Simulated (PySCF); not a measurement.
# Cl⁻: the SCF solver's settings

The same problem is solved with other solver options, one edit a run.

The runs use PySCF 2.14.0; each script names its method and basis.

1 further run of the same task is left out (it didn't finish).

## 1. The atom

Cl⁻: 1 atom, charge -1, spin multiplicity 1.

## 2. The run that the others are compared with

Input file input.py:

```python
from pyscf import gto, scf, cc

mol = gto.M(
    atom='Cl 0 0 0',
    basis='def2-tzvpp',
    charge=-1,
    spin=0,
    symmetry=True,
    verbose=4,
)
mf = scf.UHF(mol)
mf = mf.density_fit(auxbasis='def2-universal-jkfit')
mf.kernel()
mycc = cc.CCSD(mf, frozen=5)
mycc.kernel()
mycc.ccsd_t()
mf.dip_moment()
print('orbital energies (hartree):', [e[max(0, n-3):n+3].round(4) for e, n in zip(mf.mo_energy, mol.nelec)])
```

The run is started by

```console
python input.py
```

Its log is not repeated here.

In short: E(SCF) = -459.555650 Eh, 6 cycles, E(CCSD) − E(SCF) = -0.21528 Eh, (T) = -0.00738 Eh.

## 3. Level shift 0.3 hartree

Edit 1 changes level shift: none → 0.3 hartree.

Edit input.py of step 2 so:

```diff
@@ -12,2 +12,3 @@
 mf = mf.density_fit(auxbasis='def2-universal-jkfit')
+mf.level_shift = 0.3
 mf.kernel()
```

The run is started by

```console
python input.py
```

The log of the run:

```text
[lines on the frontier levels of each cycle are left out]
PySCF version 2.14.0

[INPUT] verbose = 4
[INPUT] num. atoms = 1
[INPUT] num. electrons = 18
[INPUT] charge = -1
[INPUT] spin (= nelec alpha-beta = 2S) = 0
[INPUT] symmetry True subgroup None
[INPUT] Mole.unit = angstrom
[INPUT] Symbol           X                Y                Z      unit          X                Y                Z       unit  Magmom
[INPUT]  1 Cl     0.000000000000   0.000000000000   0.000000000000 AA    0.000000000000   0.000000000000   0.000000000000 Bohr   0.0

nuclear repulsion = 0
point group symmetry = SO3
symmetry origin: [0. 0. 0.]
symmetry axis x: [1. 0. 0.]
symmetry axis y: [0. 1. 0.]
symmetry axis z: [0. 0. 1.]
num. orbitals of irrep s+0 = 5
num. orbitals of irrep p-1 = 5
num. orbitals of irrep p+0 = 5
num. orbitals of irrep p+1 = 5
num. orbitals of irrep d-2 = 3
num. orbitals of irrep d-1 = 3
num. orbitals of irrep d+0 = 3
num. orbitals of irrep d+1 = 3
num. orbitals of irrep d+2 = 3
num. orbitals of irrep f-3 = 1
num. orbitals of irrep f-2 = 1
num. orbitals of irrep f-1 = 1
num. orbitals of irrep f+0 = 1
num. orbitals of irrep f+1 = 1
num. orbitals of irrep f+2 = 1
num. orbitals of irrep f+3 = 1
number of shells = 14
number of NR pGTOs = 63
number of NR cGTOs = 42
basis = def2-tzvpp
ecp = {}

******** <class 'pyscf.df.df_jk.DFSymAdaptedUHF'> ********
method = DFSymAdaptedUHF
initial guess = minao
damping factor = 0
level_shift factor = 0.3
DIIS = <class 'pyscf.scf.diis.CDIIS'>
diis_start_cycle = 1
diis_space = 8
diis_damp = 0
SCF conv_tol = 1e-09
SCF conv_tol_grad = None
SCF max_cycles = 50
direct_scf = False
number electrons alpha = 9  beta = 9
Freeze 0 electrons in irreps []
    18 free electrons in irreps s+0 p-1 p+0 p+1 d-2 d-1 d+0 d+1 d+2 f-3 f-2 f-1 f+0 f+1 f+2 f+3
Set gradient conv threshold to 3.16228e-05
******** <class 'pyscf.df.df.DF'> ********
auxbasis = def2-universal-jkfit
init E= -459.256720733176
cycle= 1 E= -459.517914845009  delta_E= -0.261  |g|= 0.237  |ddm|= 0.239
cycle= 2 E= -459.554834598711  delta_E= -0.0369  |g|= 0.069  |ddm|= 0.35
cycle= 3 E= -459.55559300656  delta_E= -0.000758  |g|= 0.0127  |ddm|= 0.0451
cycle= 4 E= -459.555646584952  delta_E= -5.36e-05  |g|= 0.00276  |ddm|= 0.0135
cycle= 5 E= -459.555649702563  delta_E= -3.12e-06  |g|= 0.000463  |ddm|= 0.00402
cycle= 6 E= -459.555649833872  delta_E= -1.31e-07  |g|= 8.6e-05  |ddm|= 0.000984
cycle= 7 E= -459.555649839918  delta_E= -6.05e-09  |g|= 1.48e-05  |ddm|= 0.000224
cycle= 8 E= -459.555649840125  delta_E= -2.06e-10  |g|= 3.14e-06  |ddm|= 3.69e-05
Extra cycle  E= -459.555649840134  delta_E= -8.98e-12  |g|= 1.35e-06  |ddm|= 6.45e-06
converged SCF energy = -459.555649840134  <S^2> = -1.5987212e-14  2S+1 = 1

******** <class 'pyscf.cc.dfuccsd.UCCSD'> ********
CC2 = 0
CCSD nocc = (np.int64(4), np.int64(4)), nmo = (37, 37)
frozen orbitals 5
max_cycle = 50
direct = 0
conv_tol = 1e-07
conv_tol_normt = 1e-06
diis_space = 6
diis_start_cycle = 0
diis_start_energy_diff = 1e+09
Init t2, MP2 energy = -0.197871289428366
Init E_corr(UCCSD) = -0.197871289429054
cycle = 1  E_corr(UCCSD) = -0.211143804658449  dE = -0.0132725152  norm(t1,t2) = 0.033683
cycle = 2  E_corr(UCCSD) = -0.214347558642051  dE = -0.00320375398  norm(t1,t2) = 0.00853029
cycle = 3  E_corr(UCCSD) = -0.215296278810392  dE = -0.000948720168  norm(t1,t2) = 0.0026683
cycle = 4  E_corr(UCCSD) = -0.215290431836858  dE = 5.84697353e-06  norm(t1,t2) = 0.000292196
cycle = 5  E_corr(UCCSD) = -0.215280069920376  dE = 1.03619165e-05  norm(t1,t2) = 5.56862e-05
cycle = 6  E_corr(UCCSD) = -0.215280205315105  dE = -1.3539473e-07  norm(t1,t2) = 6.64201e-06
cycle = 7  E_corr(UCCSD) = -0.215280272269882  dE = -6.69547765e-08  norm(t1,t2) = 1.21443e-06
cycle = 8  E_corr(UCCSD) = -0.215280247924897  dE = 2.43449854e-08  norm(t1,t2) = 2.32975e-07
UCCSD converged
E(UCCSD) = -459.7709300880588  E_corr = -0.2152802479248966
UCCSD(T) correction = -0.00738086933813158

WARN: System has nonzero charge -1; the dipole moment is origin-dependent.
Location of origin: [0. 0. 0.]

Dipole moment(X, Y, Z, Debye):  0.00000,  0.00000,  0.00000
orbital energies (hartree): [array([-0.1313, -0.1313, -0.1313,  0.7751,  0.7751,  0.7751]), array([-0.1313, -0.1313, -0.1313,  0.7751,  0.7751,  0.7751])]
```

It took 2.4 s on 1 thread, shared host.

Result: E(SCF) = -459.555650 Eh (no change), 8 cycles, E(CCSD) − E(SCF) = -0.21528 Eh, (T) = -0.00738 Eh.

## 4. Initial guess 1e

Edit 2 changes initial guess: minao → 1e.

Edit input.py of step 2 so:

```diff
@@ -12,2 +12,3 @@
 mf = mf.density_fit(auxbasis='def2-universal-jkfit')
+mf.init_guess = '1e'
 mf.kernel()
```

The run is started by

```console
python input.py
```

The log of the run:

```text
[lines on the frontier levels of each cycle are left out]
[... 42 set-up lines left out, the same as in an earlier log ...]
initial guess = 1e
[... 1 set-up line left out, the same as in an earlier log ...]
level_shift factor = 0
[... 12 set-up lines left out, the same as in an earlier log ...]
Initial guess from hcore.
[... 1 set-up line left out, the same as in an earlier log ...]
[... 1 set-up line left out, the same as in an earlier log ...]
[... 1 set-up line left out, the same as in an earlier log ...]
[... 3 set-up lines left out, the same as in an earlier log ...]
init E= -402.091542498198
cycle= 1 E= -443.257926045168  delta_E= -41.2  |g|= 11.6  |ddm|= 8.89
cycle= 2 E= -455.277739145902  delta_E=  -12  |g|= 5.26  |ddm|= 7.62
cycle= 3 E= -459.454146802893  delta_E= -4.18  |g|= 0.597  |ddm|= 2.72
cycle= 4 E= -459.55491053115  delta_E= -0.101  |g|= 0.0478  |ddm|= 0.576
cycle= 5 E= -459.555604400656  delta_E= -0.000694  |g|= 0.0108  |ddm|= 0.053
cycle= 6 E= -459.555649560049  delta_E= -4.52e-05  |g|= 0.000703  |ddm|= 0.0107
cycle= 7 E= -459.555649835231  delta_E= -2.75e-07  |g|= 9.83e-05  |ddm|= 0.00159
cycle= 8 E= -459.555649840115  delta_E= -4.88e-09  |g|= 7.63e-06  |ddm|= 0.000242
cycle= 9 E= -459.555649840134  delta_E= -1.94e-11  |g|= 2.88e-07  |ddm|= 6.18e-06
Extra cycle  E= -459.555649840135  delta_E= -2.27e-13  |g|= 1.1e-07  |ddm|= 4.83e-07
converged SCF energy = -459.555649840135  <S^2> = -1.0658141e-14  2S+1 = 1

******** <class 'pyscf.cc.dfuccsd.UCCSD'> ********
CC2 = 0
CCSD nocc = (np.int64(4), np.int64(4)), nmo = (37, 37)
frozen orbitals 5
max_cycle = 50
direct = 0
conv_tol = 1e-07
conv_tol_normt = 1e-06
diis_space = 6
diis_start_cycle = 0
diis_start_energy_diff = 1e+09
Init t2, MP2 energy = -0.197871338070379
Init E_corr(UCCSD) = -0.19787133807039
cycle = 1  E_corr(UCCSD) = -0.211143805575777  dE = -0.0132724675  norm(t1,t2) = 0.0336831
cycle = 2  E_corr(UCCSD) = -0.214347558919783  dE = -0.00320375334  norm(t1,t2) = 0.00853028
cycle = 3  E_corr(UCCSD) = -0.215296276680315  dE = -0.000948717761  norm(t1,t2) = 0.0026683
cycle = 4  E_corr(UCCSD) = -0.215290430477887  dE = 5.84620243e-06  norm(t1,t2) = 0.000292197
cycle = 5  E_corr(UCCSD) = -0.215280068386148  dE = 1.03620917e-05  norm(t1,t2) = 5.56872e-05
cycle = 6  E_corr(UCCSD) = -0.215280203776511  dE = -1.35390363e-07  norm(t1,t2) = 6.64205e-06
cycle = 7  E_corr(UCCSD) = -0.215280270732243  dE = -6.69557322e-08  norm(t1,t2) = 1.21446e-06
cycle = 8  E_corr(UCCSD) = -0.215280246386747  dE = 2.43454963e-08  norm(t1,t2) = 2.3298e-07
UCCSD converged
E(UCCSD) = -459.7709300865213  E_corr = -0.2152802463867466
UCCSD(T) correction = -0.00738087216070003

WARN: System has nonzero charge -1; the dipole moment is origin-dependent.
Location of origin: [0. 0. 0.]

Dipole moment(X, Y, Z, Debye):  0.00000,  0.00000,  0.00000
orbital energies (hartree): [array([-0.1313, -0.1313, -0.1313,  0.7751,  0.7751,  0.7751]), array([-0.1313, -0.1313, -0.1313,  0.7751,  0.7751,  0.7751])]
```

Run time: 2.3 s. Hardware: 1 thread, shared host.

Outcome: E(SCF) = -459.555650 Eh (no change), 9 cycles, E(CCSD) − E(SCF) = -0.21528 Eh, (T) = -0.00738 Eh.

## 5. DIIS space 12

Edit 3 changes DIIS space: default → 12.

Edit input.py of step 2 so:

```diff
@@ -12,2 +12,3 @@
 mf = mf.density_fit(auxbasis='def2-universal-jkfit')
+mf.diis_space = 12
 mf.kernel()
```

The run is started by

```console
python input.py
```

The log of the run:

```text
[lines on the frontier levels of each cycle are left out]
[... 47 set-up lines left out, the same as in an earlier log ...]
diis_space = 12
[... 11 set-up lines left out, the same as in an earlier log ...]
init E= -459.256720733176
cycle= 1 E= -459.51930723607  delta_E= -0.263  |g|= 0.231  |ddm|= 0.239
cycle= 2 E= -459.551830975486  delta_E= -0.0325  |g|= 0.11  |ddm|= 0.445
cycle= 3 E= -459.555634737858  delta_E= -0.0038  |g|= 0.00722  |ddm|= 0.0852
cycle= 4 E= -459.555649674061  delta_E= -1.49e-05  |g|= 0.000693  |ddm|= 0.0051
cycle= 5 E= -459.555649839832  delta_E= -1.66e-07  |g|= 2.79e-05  |ddm|= 0.000858
cycle= 6 E= -459.555649840129  delta_E= -2.97e-10  |g|= 2.93e-06  |ddm|= 4.27e-05
Extra cycle  E= -459.555649840134  delta_E= -5e-12  |g|= 6.81e-07  |ddm|= 6.27e-06
converged SCF energy = -459.555649840134  <S^2> = -8.8817842e-15  2S+1 = 1

******** <class 'pyscf.cc.dfuccsd.UCCSD'> ********
CC2 = 0
CCSD nocc = (np.int64(4), np.int64(4)), nmo = (37, 37)
frozen orbitals 5
max_cycle = 50
direct = 0
conv_tol = 1e-07
conv_tol_normt = 1e-06
diis_space = 6
diis_start_cycle = 0
diis_start_energy_diff = 1e+09
Init t2, MP2 energy = -0.197871335705112
Init E_corr(UCCSD) = -0.197871335705363
cycle = 1  E_corr(UCCSD) = -0.211143805223034  dE = -0.0132724695  norm(t1,t2) = 0.0336831
cycle = 2  E_corr(UCCSD) = -0.214347559391756  dE = -0.00320375417  norm(t1,t2) = 0.00853028
cycle = 3  E_corr(UCCSD) = -0.215296276802567  dE = -0.000948717411  norm(t1,t2) = 0.0026683
cycle = 4  E_corr(UCCSD) = -0.215290430949485  dE = 5.84585308e-06  norm(t1,t2) = 0.000292197
cycle = 5  E_corr(UCCSD) = -0.215280068741554  dE = 1.03622079e-05  norm(t1,t2) = 5.56874e-05
cycle = 6  E_corr(UCCSD) = -0.215280204132407  dE = -1.35390853e-07  norm(t1,t2) = 6.64201e-06
cycle = 7  E_corr(UCCSD) = -0.215280271087849  dE = -6.69554417e-08  norm(t1,t2) = 1.21443e-06
cycle = 8  E_corr(UCCSD) = -0.215280246742902  dE = 2.43449465e-08  norm(t1,t2) = 2.32974e-07
UCCSD converged
E(UCCSD) = -459.7709300868771  E_corr = -0.2152802467429022
UCCSD(T) correction = -0.00738087205078544

WARN: System has nonzero charge -1; the dipole moment is origin-dependent.
Location of origin: [0. 0. 0.]

Dipole moment(X, Y, Z, Debye):  0.00000,  0.00000,  0.00000
orbital energies (hartree): [array([-0.1313, -0.1313, -0.1313,  0.7751,  0.7751,  0.7751]), array([-0.1313, -0.1313, -0.1313,  0.7751,  0.7751,  0.7751])]
```

Run time: 2.3 s. Hardware: 1 thread, shared host.

Result: E(SCF) = -459.555650 Eh (no change), 6 cycles, E(CCSD) − E(SCF) = -0.21528 Eh, (T) = -0.00738 Eh.

## 6. All runs together

```csv
run,E(SCF) (hartree),from base (eV),cycles,gap (eV),after the SCF
base,-459.555650,0,6,24.66,"CCSD(T) correlation -6.059 eV, core frozen"
level shift 0.3 hartree,-459.555650,0.0000,8,24.66,"CCSD(T) correlation -6.059 eV, core frozen"
initial guess 1e,-459.555650,0.0000,9,24.66,"CCSD(T) correlation -6.059 eV, core frozen"
DIIS space 12,-459.555650,0.0000,6,24.66,"CCSD(T) correlation -6.059 eV, core frozen"
```

Wall time on 1 thread, shared host, start-up included: base 2.4 s; level shift 0.3 hartree 2.4 s; initial guess 1e 2.3 s; DIIS space 12 2.3 s.

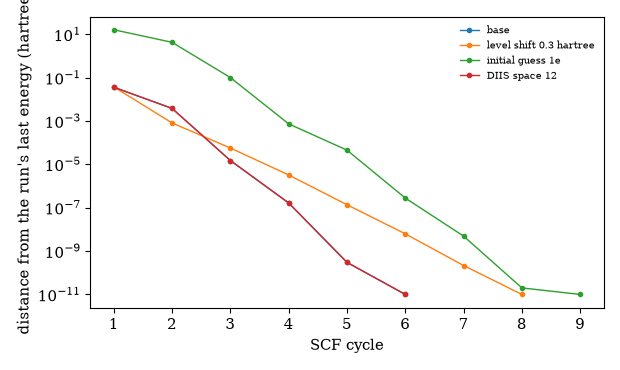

How each run approaches its own final energy.

What this shows: No change of the SCF energy comes from level shift 0.3 hartree or initial guess 1e or DIIS space 12. The base needs 6 cycles and the run with initial guess 1e needs 9. The cycles with DIIS space 12 repeat those of the base digit for digit, so the setting never acted.
